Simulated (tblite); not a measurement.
## Run report: C5H4F2, geometry relaxation

- system: C5H4F2
- method: GFN2-xTB geometry optimisation, gas phase (tblite 0.8.0)

It belongs to a series of runs on one base structure; here: H on C replaced by CH3.

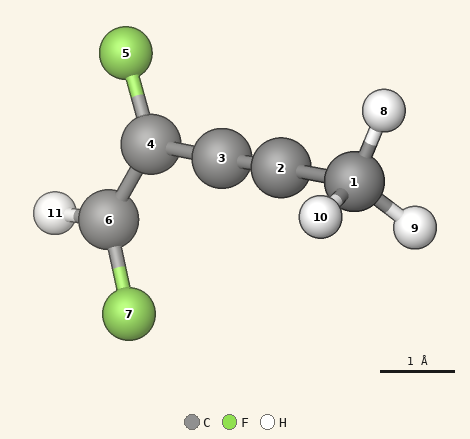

*The structure as given in the input (ball-and-stick view, seen at a tilt; atoms are numbered from 1 in the order of the input).*

Bond lengths as drawn: C–C 1.19 to 1.48 Å, C–F 1.33 to 1.34 Å and C–H 1.08 to 1.10 Å.

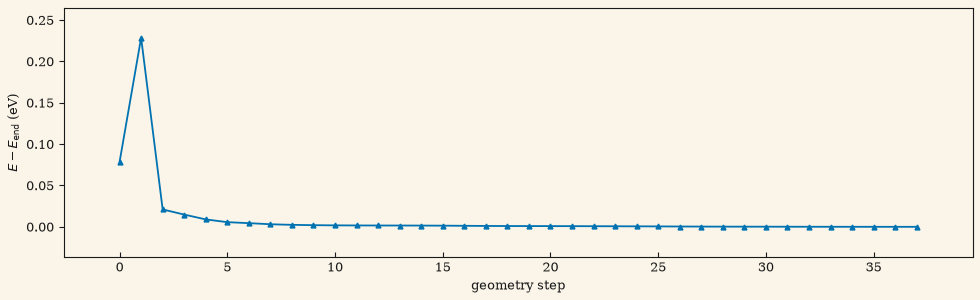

*Progress of the relaxation, step by step (steps are counted from 0).*

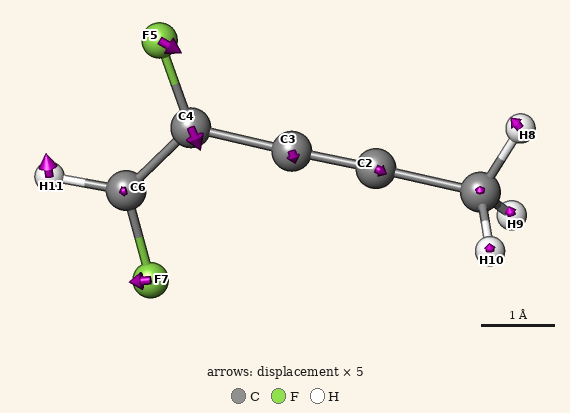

*The starting structure with the displacements as pink arrows, magnified 5 times (ball-and-stick view, seen at a tilt). The two geometries are laid on each other by the best rigid fit.*

Over 37 geometry steps the energy falls by 0.079 eV. Largest force component: 3.2 eV/Å at the start, 0.008 eV/Å at the end. The largest moves after the best rigid fit, 0.072 Å, are those of C4 and F5. Largest moves by element: F 0.072 Å, C 0.072 Å, H 0.070 Å. Among the contacts that change: C1–C2 1.477 → 1.439 Å, C3–C4 1.430 → 1.408 Å, C4–F5 1.334 → 1.353 Å, C2–C3 1.185 → 1.204 Å. Among the angles that change: C3–C4–C6 122.3° → 126.7°, C3–C4–F5 118.9° → 116.0°, F7–C6–H11 111.6° → 114.0°. (Atoms are counted from 1 in the order of the input.)

These pictures come from the run below.

**Input file**
```
{"job": {"kind": "relax", "xc": "GFN2-xTB", "basis": "xTB"}, "charge": 0, "multiplicity": 1}
C      2.457500     0.011800    -0.004800
C      0.992400     0.141900    -0.142300
C     -0.186000     0.233200    -0.233600
C     -1.602600     0.366800    -0.373600
F     -2.084400     1.254100    -1.245900
C     -2.467000    -0.366300     0.344000
F     -2.076700    -1.279600     1.250800
H      2.965400     0.636700    -0.745100
H      2.771000    -1.025800    -0.146400
H      2.776100     0.335600     0.992300
H     -3.540100    -0.305900     0.278700
```

The first line tells a small driver script what to run in tblite; the rest is the geometry in Å.

Command:
```bash
OMP_NUM_THREADS=1 python <driver script> task.json out
```

**Output**
```
step      E/eV     max force
  0    -601.73662    3.269
  1    -601.58648    6.485
  2    -601.79410    0.611
  3    -601.80033    0.262
  4    -601.80617    0.439
  5    -601.80949    0.144
  6    -601.81068    0.110
  7    -601.81202    0.143
  8    -601.81274    0.127
  9    -601.81314    0.057
 10    -601.81336    0.034
 11    -601.81347    0.034
 12    -601.81352    0.019
 13    -601.81356    0.020
 14    -601.81362    0.036
 15    -601.81373    0.055
 16    -601.81389    0.067
 17    -601.81407    0.051
 18    -601.81418    0.026
 19    -601.81423    0.025
 20    -601.81427    0.023
 21    -601.81432    0.022
 22    -601.81439    0.023
 23    -601.81446    0.027
 24    -601.81454    0.029
 25    -601.81462    0.034
 26    -601.81474    0.030
 27    -601.81484    0.026
 28    -601.81491    0.018
 29    -601.81494    0.017
 30    -601.81497    0.017
 31    -601.81501    0.018
 32    -601.81505    0.017
 33    -601.81508    0.016
 34    -601.81510    0.014
 35    -601.81511    0.012
 36    -601.81513    0.013
 37    -601.81514    0.008
```

**Trajectory as extended XYZ (Å, eV, eV/Å), 10 of the 38 frames kept, from step=0 to step=37**
```
11
Properties=species:S:1:pos:R:3:forces:R:3 step=0 energy=-601.73662
C     2.4575    0.0118   -0.0048   -0.7450   0.1340   0.0010
C     0.9924    0.1419   -0.1423    3.2470  -0.2730   0.2630
C    -0.1860    0.2332   -0.2336   -2.5270   0.4130  -0.4250
C    -1.6026    0.3668   -0.3736    0.4870  -0.9040   0.9120
F    -2.0844    1.2541   -1.2459   -0.0040   0.2200  -0.2290
C    -2.4670   -0.3663    0.3440    0.0660   0.0910  -0.0770
F    -2.0767   -1.2796    1.2508    0.1340   0.2240  -0.2330
H     2.9654    0.6367   -0.7451   -0.2000  -0.0810   0.0600
H     2.7710   -1.0258   -0.1464   -0.1890   0.1240  -0.0060
H     2.7761    0.3356    0.9923   -0.1900  -0.0540  -0.1620
H    -3.5401   -0.3059    0.2787   -0.0800   0.1050  -0.1050
11
Properties=species:S:1:pos:R:3:forces:R:3 step=4 energy=-601.80617
C     2.4451    0.0150   -0.0051    0.0090   0.0130  -0.0010
C     1.0123    0.1402   -0.1409    0.3980  -0.0280   0.0320
C    -0.1813    0.2421   -0.2430   -0.4260   0.0720  -0.0760
C    -1.5889    0.3485   -0.3546    0.1030  -0.0540   0.0580
F    -2.0760    1.2486   -1.2412    0.1260  -0.0820   0.0730
C    -2.4713   -0.3671    0.3456    0.0200  -0.0060   0.0130
F    -2.0690   -1.2739    1.2445    0.0410  -0.0230   0.0140
H     2.9547    0.6336   -0.7432   -0.0790   0.0270  -0.0440
H     2.7596   -1.0194   -0.1468   -0.1160  -0.0120  -0.0170
H     2.7657    0.3339    0.9870   -0.1020   0.0140   0.0230
H    -3.5454   -0.2988    0.2717    0.0260   0.0790  -0.0750
11
Properties=species:S:1:pos:R:3:forces:R:3 step=8 energy=-601.81274
C     2.4450    0.0172   -0.0060   -0.0230   0.0050  -0.0090
C     1.0161    0.1413   -0.1410   -0.0660   0.0210  -0.0110
C    -0.1797    0.2452   -0.2466    0.1020  -0.0520   0.0540
C    -1.5816    0.3410   -0.3467    0.0410   0.0390  -0.0430
F    -2.0596    1.2406   -1.2345   -0.0080   0.0210  -0.0230
C    -2.4676   -0.3702    0.3496   -0.0080  -0.0360   0.0340
F    -2.0650   -1.2783    1.2475   -0.0400  -0.0200   0.0160
H     2.9440    0.6381   -0.7499   -0.0070  -0.0100   0.0170
H     2.7426   -1.0220   -0.1494   -0.0200   0.0250  -0.0020
H     2.7512    0.3364    0.9909   -0.0130  -0.0010  -0.0290
H    -3.5400   -0.2867    0.2603    0.0430   0.0090  -0.0040
11
Properties=species:S:1:pos:R:3:forces:R:3 step=12 energy=-601.81352
C     2.4434    0.0182   -0.0070    0.0060   0.0030  -0.0020
C     1.0167    0.1435   -0.1419    0.0100   0.0080  -0.0040
C    -0.1787    0.2406   -0.2420   -0.0160  -0.0040   0.0040
C    -1.5789    0.3408   -0.3471   -0.0050  -0.0130   0.0120
F    -2.0569    1.2410   -1.2355    0.0120  -0.0120   0.0090
C    -2.4642   -0.3713    0.3507   -0.0070   0.0050  -0.0070
F    -2.0694   -1.2814    1.2499   -0.0150   0.0030  -0.0050
H     2.9423    0.6385   -0.7501    0.0130   0.0040  -0.0040
H     2.7380   -1.0208   -0.1504    0.0030  -0.0040  -0.0050
H     2.7478    0.3372    0.9893    0.0090   0.0050   0.0030
H    -3.5347   -0.2836    0.2580   -0.0090   0.0040  -0.0010
11
Properties=species:S:1:pos:R:3:forces:R:3 step=16 energy=-601.81389
C     2.4449    0.0207   -0.0090    0.0190   0.0050  -0.0030
C     1.0186    0.1490   -0.1446   -0.0300  -0.0080   0.0070
C    -0.1788    0.2343   -0.2355    0.0670  -0.0030   0.0020
C    -1.5776    0.3363   -0.3434   -0.0010   0.0170  -0.0150
F    -2.0506    1.2368   -1.2329   -0.0010   0.0250  -0.0250
C    -2.4680   -0.3715    0.3499   -0.0320  -0.0290   0.0320
F    -2.0804   -1.2828    1.2500   -0.0030  -0.0260   0.0250
H     2.9474    0.6396   -0.7507    0.0040   0.0050  -0.0120
H     2.7367   -1.0194   -0.1529    0.0020   0.0050   0.0000
H     2.7506    0.3394    0.9872    0.0030  -0.0020   0.0030
H    -3.5375   -0.2796    0.2560   -0.0280   0.0110  -0.0150
11
Properties=species:S:1:pos:R:3:forces:R:3 step=21 energy=-601.81432
C     2.4487    0.0244   -0.0117   -0.0050  -0.0030   0.0010
C     1.0215    0.1517   -0.1446    0.0020  -0.0070   0.0060
C    -0.1769    0.2281   -0.2294   -0.0200   0.0030  -0.0020
C    -1.5770    0.3318   -0.3394    0.0010  -0.0080   0.0090
F    -2.0431    1.2347   -1.2323    0.0020  -0.0130   0.0160
C    -2.4740   -0.3730    0.3516    0.0080   0.0110  -0.0100
F    -2.0951   -1.2876    1.2533   -0.0150   0.0130  -0.0100
H     2.9530    0.6417   -0.7538   -0.0120   0.0060  -0.0050
H     2.7371   -1.0163   -0.1555    0.0150  -0.0050  -0.0030
H     2.7548    0.3411    0.9848    0.0080   0.0050   0.0030
H    -3.5435   -0.2738    0.2512    0.0160  -0.0010  -0.0030
11
Properties=species:S:1:pos:R:3:forces:R:3 step=25 energy=-601.81462
C     2.4514    0.0272   -0.0141    0.0110  -0.0130   0.0060
C     1.0230    0.1486   -0.1402    0.0020   0.0010  -0.0060
C    -0.1756    0.2229   -0.2243    0.0240  -0.0140   0.0200
C    -1.5749    0.3269   -0.3342    0.0020   0.0070  -0.0070
F    -2.0361    1.2306   -1.2283   -0.0120   0.0110  -0.0080
C    -2.4783   -0.3726    0.3522   -0.0110  -0.0120   0.0010
F    -2.1159   -1.2904    1.2562    0.0160  -0.0010   0.0070
H     2.9514    0.6455   -0.7590   -0.0270   0.0050   0.0070
H     2.7443   -1.0122   -0.1587    0.0080  -0.0090  -0.0070
H     2.7618    0.3437    0.9814    0.0030   0.0130  -0.0040
H    -3.5457   -0.2677    0.2431   -0.0170   0.0120  -0.0100
11
Properties=species:S:1:pos:R:3:forces:R:3 step=29 energy=-601.81494
C     2.4550    0.0269   -0.0148   -0.0070   0.0050  -0.0040
C     1.0255    0.1432   -0.1356   -0.0040  -0.0120   0.0060
C    -0.1734    0.2169   -0.2169   -0.0130  -0.0060   0.0100
C    -1.5729    0.3236   -0.3300   -0.0040  -0.0020   0.0020
F    -2.0322    1.2285   -1.2251    0.0150   0.0020  -0.0020
C    -2.4828   -0.3730    0.3516   -0.0010   0.0020  -0.0050
F    -2.1312   -1.2914    1.2591    0.0110   0.0050  -0.0040
H     2.9424    0.6505   -0.7630    0.0030   0.0020  -0.0030
H     2.7547   -1.0105   -0.1627    0.0000   0.0080   0.0030
H     2.7693    0.3486    0.9779    0.0000  -0.0040  -0.0040
H    -3.5490   -0.2606    0.2336   -0.0010   0.0000   0.0020
11
Properties=species:S:1:pos:R:3:forces:R:3 step=33 energy=-601.81508
C     2.4550    0.0278   -0.0160    0.0020  -0.0020   0.0020
C     1.0248    0.1381   -0.1325   -0.0050   0.0050   0.0010
C    -0.1743    0.2124   -0.2108    0.0070  -0.0020  -0.0020
C    -1.5730    0.3224   -0.3284    0.0020   0.0020  -0.0010
F    -2.0266    1.2288   -1.2248    0.0110   0.0000  -0.0020
C    -2.4854   -0.3731    0.3505   -0.0020   0.0060   0.0020
F    -2.1337   -1.2906    1.2592   -0.0070   0.0030  -0.0070
H     2.9389    0.6529   -0.7653   -0.0060   0.0010  -0.0040
H     2.7587   -1.0080   -0.1637    0.0010  -0.0060  -0.0050
H     2.7721    0.3498    0.9755   -0.0040   0.0050   0.0060
H    -3.5511   -0.2579    0.2305    0.0020  -0.0120   0.0100
11
Properties=species:S:1:pos:R:3:forces:R:3 step=37 energy=-601.81514
C     2.4557    0.0283   -0.0165    0.0000   0.0000   0.0010
C     1.0251    0.1368   -0.1307    0.0080  -0.0010   0.0010
C    -0.1741    0.2088   -0.2071   -0.0040   0.0000  -0.0020
C    -1.5722    0.3212   -0.3270    0.0000   0.0010   0.0000
F    -2.0205    1.2286   -1.2249    0.0010   0.0040  -0.0040
C    -2.4874   -0.3720    0.3503    0.0010   0.0000   0.0000
F    -2.1387   -1.2906    1.2588    0.0020  -0.0050   0.0040
H     2.9360    0.6546   -0.7675   -0.0030  -0.0020   0.0030
H     2.7611   -1.0071   -0.1655    0.0000   0.0040   0.0010
H     2.7733    0.3517    0.9745    0.0000  -0.0010  -0.0030
H    -3.5529   -0.2577    0.2298   -0.0060   0.0010   0.0000
```

**Results in brief**

| quantity | value |
| --- | --- |
| outcome | converged |
| total energy | −601.8151 eV |
| hardware | 1 CPU thread, shared host |
| peak memory | 0.18 GiB |

Timing: the GFN2-xTB geometry optimisation behind this (11 atoms in its input) needed 0.24 s of wall time on one thread of Arm Neoverse N1. The machine was shared with other jobs, which can slow a run.
